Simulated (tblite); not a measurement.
## CH7GeN: geometry relaxation

- system: CH7GeN (GeH3(NHMe)), SMILES [H][Ge]([H])([H])[NH]C
- method: GFN2-xTB geometry optimisation, gas phase (tblite 0.8.0)

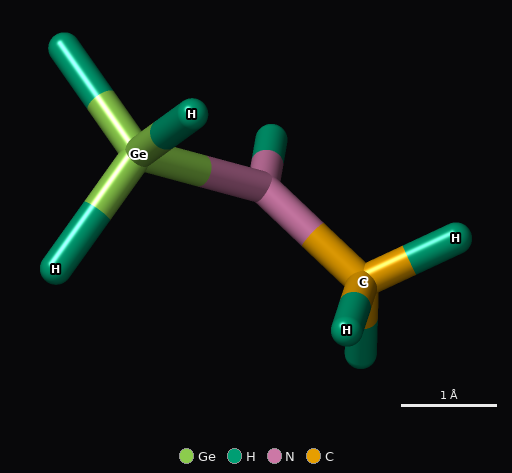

Fig. 1: The structure as given in the input (stick view, seen at a tilt). Sticks mark near contacts.

## Input
```
{"job": {"xc": "GFN2-xTB", "basis": "xTB", "kind": "relax"}, "charge": 0, "multiplicity": 1}
Ge     0.591500     1.005600     0.883600
H      0.536500     0.966600     2.364100
H      2.011300     1.036600     0.387500
H     -0.099500     2.251400     0.352500
N     -0.258400    -0.472000     0.332000
C     -0.496600    -0.847200    -1.056100
H     -0.638500    -1.124700     0.979200
H     -1.554700    -0.904100    -1.276000
H     -0.045400    -0.095000    -1.701700
H     -0.037300    -1.812600    -1.287500
```

The first line tells a small driver script what to run in tblite; the rest is the geometry in Å.

Machine: 1 CPU thread, shared host.

Run as:
```bash
OMP_NUM_THREADS=1 python <driver script> task.json out
```

## Log
```
step      E/eV     max force
  0    -286.81254    0.645
  1    -286.81991    0.203
  2    -286.82080    0.073
  3    -286.82104    0.032
  4    -286.82111    0.032
  5    -286.82120    0.037
  6    -286.82126    0.026
  7    -286.82129    0.014
  8    -286.82130    0.010
  9    -286.82131    0.010
 10    -286.82131    0.011
 11    -286.82132    0.008
 12    -286.82133    0.009
 13    -286.82134    0.011
 14    -286.82135    0.019
 15    -286.82139    0.037
 16    -286.82148    0.067
 17    -286.82162    0.119
 18    -286.82190    0.113
 19    -286.80158    1.174
 20    -286.82102    0.451
 21    -286.82102    0.254
 22    -286.82394    0.106
 23    -286.82469    0.109
 24    -286.70728    2.412
 25    -286.82515    0.088
 26    -286.82555    0.075
 27    -286.79525    1.315
 28    -286.82667    0.051
 29    -286.82745    0.043
 30    -286.82710    0.353
 31    -286.82886    0.047
 32    -286.82920    0.063
 33    -286.82978    0.100
 34    -286.83019    0.073
 35    -286.83114    0.090
 36    -286.83143    0.098
 37    -286.83262    0.083
 38    -286.83359    0.088
 39    -286.83499    0.159
 40    -286.83655    0.208
 41    -286.83861    0.191
 42    -286.84090    0.141
 43    -286.84354    0.143
 44    -286.84628    0.197
 45    -286.84911    0.256
 46    -286.85242    0.242
 47    -286.85652    0.157
 48    -286.86073    0.142
 49    -286.86426    0.212
 50    -286.84525    0.625
 51    -286.86704    0.147
 52    -286.86780    0.092
 53    -286.86836    0.049
 54    -286.86883    0.071
 55    -286.86917    0.082
 56    -286.86959    0.054
 57    -286.86979    0.037
 58    -286.86996    0.038
 59    -286.87005    0.028
 60    -286.87010    0.015
 61    -286.87012    0.014
 62    -286.87014    0.018
 63    -286.87017    0.020
 64    -286.87021    0.019
 65    -286.87025    0.017
 66    -286.87029    0.015
 67    -286.87032    0.023
 68    -286.87037    0.028
 69    -286.87042    0.027
 70    -286.87048    0.022
 71    -286.87051    0.014
 72    -286.87053    0.014
 73    -286.87055    0.024
 74    -286.87060    0.032
 75    -286.87066    0.029
 76    -286.87070    0.015
 77    -286.87072    0.011
 78    -286.87074    0.017
 79    -286.87076    0.022
 80    -286.87078    0.018
 81    -286.87079    0.008
 82    -286.87080    0.007
 83    -286.87081    0.009
 84    -286.87081    0.011
 85    -286.87082    0.009
 86    -286.87082    0.004
 87    -286.87082    0.005
 88    -286.87083    0.006
 89    -286.87083    0.007
 90    -286.87083    0.006
 91    -286.87083    0.006
 92    -286.87084    0.006
 93    -286.87084    0.006
 94    -286.87085    0.008
 95    -286.87085    0.006
 96    -286.87085    0.004
 97    -286.87085    0.002
```

## Trajectory as extended XYZ (Å, eV, eV/Å), 10 of the 12 frames kept, from step=0 to step=97
```
10
Properties=species:S:1:pos:R:3:forces:R:3 step=0 energy=-286.81254
Ge    0.5915    1.0056    0.8836   -0.1520   0.1430  -0.1850
H     0.5365    0.9666    2.3641    0.0140  -0.0030   0.1500
H     2.0113    1.0366    0.3875   -0.0030  -0.0050  -0.0110
H    -0.0995    2.2514    0.3525    0.1070  -0.1680   0.0600
N    -0.2584   -0.4720    0.3320    0.1640   0.2840  -0.5550
C    -0.4966   -0.8472   -1.0561    0.4180   0.0770   0.3170
H    -0.6385   -1.1247    0.9792   -0.1780  -0.2930   0.3180
H    -1.5547   -0.9041   -1.2760   -0.3340  -0.0140  -0.0830
H    -0.0454   -0.0950   -1.7017   -0.0260  -0.0010   0.0080
H    -0.0373   -1.8126   -1.2875   -0.0090  -0.0190  -0.0190
10
Properties=species:S:1:pos:R:3:forces:R:3 step=8 energy=-286.82130
Ge    0.5856    1.0099    0.8822   -0.0020   0.0020  -0.0040
H     0.5388    0.9671    2.3710    0.0030  -0.0010   0.0090
H     2.0060    1.0373    0.3862    0.0030   0.0000  -0.0030
H    -0.0931    2.2441    0.3532   -0.0020   0.0060  -0.0010
N    -0.2543   -0.4695    0.3246    0.0020  -0.0050   0.0040
C    -0.4911   -0.8469   -1.0526    0.0020   0.0010   0.0000
H    -0.6394   -1.1235    0.9845   -0.0070  -0.0010   0.0010
H    -1.5605   -0.9046   -1.2802    0.0030  -0.0020   0.0010
H    -0.0463   -0.0948   -1.7023    0.0020   0.0000  -0.0050
H    -0.0368   -1.8143   -1.2892   -0.0020  -0.0010  -0.0040
10
Properties=species:S:1:pos:R:3:forces:R:3 step=17 energy=-286.82162
Ge    0.5783    1.0153    0.8877    0.0250  -0.0810  -0.0750
H     0.5560    0.9685    2.3760   -0.0200  -0.0020   0.0170
H     1.9920    1.0402    0.3731   -0.0140   0.0040   0.0030
H    -0.0965    2.2547    0.3639   -0.0340   0.0080   0.0150
N    -0.2261   -0.4884    0.3273   -0.0260  -0.0840   0.0290
C    -0.4832   -0.8519   -1.0519    0.0130   0.0110  -0.0050
H    -0.6808   -1.1095    0.9792    0.0480   0.1040  -0.0340
H    -1.5545   -0.9039   -1.2721    0.0040   0.0160   0.0140
H    -0.0403   -0.1006   -1.7033    0.0140   0.0230   0.0000
H    -0.0361   -1.8198   -1.3024   -0.0100   0.0020   0.0350
10
Properties=species:S:1:pos:R:3:forces:R:3 step=35 energy=-286.83114
Ge    0.5755    1.0087    0.8778   -0.0320  -0.0120  -0.0050
H     0.5764    0.9501    2.3672    0.0340  -0.0040   0.0110
H     1.9620    1.0572    0.3144   -0.0100   0.0300   0.0020
H    -0.1562    2.2463    0.4159   -0.0010  -0.0040  -0.0090
N    -0.1412   -0.5559    0.3390    0.0310   0.0440  -0.0650
C    -0.4541   -0.8632   -1.0466   -0.0040   0.0050  -0.0200
H    -0.7747   -1.0140    0.9733   -0.0410  -0.0700   0.0390
H    -1.5294   -0.8604   -1.2459   -0.0030   0.0310   0.0100
H     0.0085   -0.1196   -1.6936    0.0450   0.0000  -0.0020
H    -0.0578   -1.8446   -1.3241   -0.0200  -0.0210   0.0400
10
Properties=species:S:1:pos:R:3:forces:R:3 step=44 energy=-286.84628
Ge    0.5508    1.0059    0.8772   -0.0050   0.0240  -0.0040
H     0.6551    0.9046    2.3600   -0.0220   0.0660   0.0160
H     1.9000    1.1608    0.2511    0.0080  -0.0520  -0.0280
H    -0.2633    2.2033    0.4454   -0.0170   0.0060   0.0850
N    -0.1058   -0.5943    0.3505    0.0620   0.1490  -0.1130
C    -0.4294   -0.8612   -1.0416   -0.0140  -0.0330   0.0060
H    -0.7930   -1.0125    0.9568   -0.0350  -0.0830   0.1100
H    -1.4873   -0.6851   -1.2723    0.0880   0.0080  -0.0240
H     0.1724   -0.2127   -1.6817   -0.0200  -0.1090   0.0540
H    -0.1907   -1.9040   -1.2679   -0.0440   0.0240  -0.1020
10
Properties=species:S:1:pos:R:3:forces:R:3 step=52 energy=-286.86780
Ge    0.5177    1.0145    0.8734    0.0030   0.0090   0.0240
H     0.7354    0.9083    2.3454   -0.0350   0.0170  -0.0020
H     1.8110    1.2534    0.1622   -0.0230  -0.0290  -0.0340
H    -0.4051    2.1691    0.5544    0.0250  -0.0100   0.0390
N    -0.0757   -0.6172    0.3517   -0.0590  -0.0110   0.0600
C    -0.4040   -0.8712   -1.0404    0.0170   0.0140   0.0200
H    -0.7589   -1.0419    0.9685    0.0560   0.0220  -0.0680
H    -1.3681   -0.4519   -1.3492   -0.0250  -0.0120   0.0180
H     0.3701   -0.4133   -1.6523    0.0460  -0.0050  -0.0790
H    -0.4136   -1.9451   -1.2363   -0.0040   0.0040   0.0220
10
Properties=species:S:1:pos:R:3:forces:R:3 step=61 energy=-286.87012
Ge    0.5161    1.0167    0.8785   -0.0050   0.0070   0.0010
H     0.7295    0.9178    2.3512    0.0000  -0.0120  -0.0080
H     1.7973    1.2441    0.1446    0.0010   0.0010  -0.0030
H    -0.4048    2.1757    0.5779    0.0030   0.0040   0.0060
N    -0.0733   -0.6127    0.3499    0.0000   0.0060   0.0020
C    -0.3988   -0.8700   -1.0424    0.0020   0.0010   0.0000
H    -0.7540   -1.0471    0.9588   -0.0030   0.0000   0.0100
H    -1.3605   -0.4432   -1.3502    0.0020  -0.0090  -0.0100
H     0.3807   -0.4310   -1.6647    0.0010   0.0010  -0.0030
H    -0.4233   -1.9457   -1.2261   -0.0010   0.0000   0.0040
10
Properties=species:S:1:pos:R:3:forces:R:3 step=79 energy=-286.87076
Ge    0.5156    1.0226    0.8785   -0.0170   0.0060   0.0130
H     0.7437    0.8953    2.3469    0.0060   0.0000  -0.0040
H     1.7880    1.2525    0.1312    0.0070  -0.0060  -0.0050
H    -0.3968    2.1981    0.6133    0.0000  -0.0080  -0.0010
N    -0.0886   -0.5990    0.3466   -0.0010   0.0010   0.0040
C    -0.3967   -0.8770   -1.0453   -0.0010   0.0020   0.0000
H    -0.7732   -1.0281    0.9554    0.0040   0.0050  -0.0040
H    -1.3602   -0.4665   -1.3690    0.0040  -0.0030  -0.0040
H     0.3842   -0.4376   -1.6655   -0.0020  -0.0010   0.0010
H    -0.4072   -1.9556   -1.2147    0.0000   0.0030   0.0000
10
Properties=species:S:1:pos:R:3:forces:R:3 step=88 energy=-286.87083
Ge    0.5142    1.0235    0.8797   -0.0040   0.0000   0.0030
H     0.7522    0.8935    2.3462    0.0000   0.0010  -0.0030
H     1.7835    1.2534    0.1267    0.0030   0.0000  -0.0050
H    -0.4019    2.1967    0.6200    0.0020  -0.0010   0.0010
N    -0.0903   -0.5977    0.3469    0.0000   0.0000   0.0000
C    -0.3950   -0.8775   -1.0455   -0.0010   0.0010   0.0010
H    -0.7781   -1.0236    0.9539   -0.0020  -0.0030   0.0010
H    -1.3559   -0.4648   -1.3738    0.0000   0.0010  -0.0010
H     0.3892   -0.4424   -1.6645    0.0010   0.0010   0.0030
H    -0.4090   -1.9564   -1.2121    0.0020   0.0010  -0.0010
10
Properties=species:S:1:pos:R:3:forces:R:3 step=97 energy=-286.87085
Ge    0.5136    1.0229    0.8796   -0.0010  -0.0010   0.0010
H     0.7559    0.8939    2.3452    0.0010   0.0000   0.0020
H     1.7803    1.2504    0.1213    0.0010   0.0000  -0.0010
H    -0.4019    2.1970    0.6224    0.0000   0.0010  -0.0010
N    -0.0933   -0.5977    0.3486   -0.0010  -0.0010   0.0000
C    -0.3941   -0.8770   -1.0447    0.0000   0.0000   0.0000
H    -0.7826   -1.0237    0.9538    0.0000   0.0000   0.0020
H    -1.3548   -0.4656   -1.3754    0.0000   0.0010  -0.0010
H     0.3914   -0.4398   -1.6606    0.0000   0.0000  -0.0020
H    -0.4056   -1.9557   -1.2126    0.0010   0.0000   0.0000
```

## Results in brief

```json
{"quantity": "outcome", "value": "converged"}
{"quantity": "total energy", "value": "−286.8709 eV"}
{"quantity": "peak memory", "value": "0.17 GiB"}
```

Run time: the GFN2-xTB geometry optimisation behind this (10 atoms in its input) took 0.35 s of wall time on one thread of Arm Neoverse V1. The machine was shared with other jobs.
